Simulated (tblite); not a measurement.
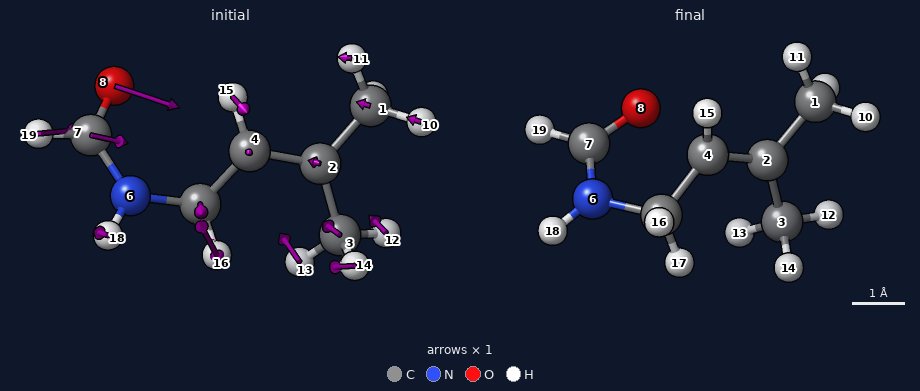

The structure of C6H11NO (charge +1, multiplicity 2) before (left) and after (right) a relaxation, at one scale. The purple arrows give the displacements, at their true length.

A ball-and-stick model, seen at a tilt.

These are results of tblite, GFN2-xTB geometry optimisation, gas phase, not measurements. 

What changed between the two?

The energy falls by 1.801 eV in 108 geometry steps. An H atom moves most after the best rigid fit: 1.97 Å. By element the largest moves are H 1.97 Å, O 1.36 Å, C 0.96 Å, N 0.10 Å. Among the contacts that change: C–O 3.070 → 1.927 Å, C–N 1.430 → 1.311 Å, C–C 1.493 → 1.402 Å, C–H 1.140 → 1.086 Å. Bond angles that change, for instance: C–C–C 111.0° → 123.6°, C–N–C 121.9° → 114.7°, C–C–N 114.3° → 107.8°. Groups turn about C–N by about 55°.

The GFN2-xTB geometry optimisation behind this (19 atoms in its input) needed 1.2 s on one thread of Intel Xeon Platinum 8259CL, with a peak memory of 0.18 GiB. The host was shared with other jobs.
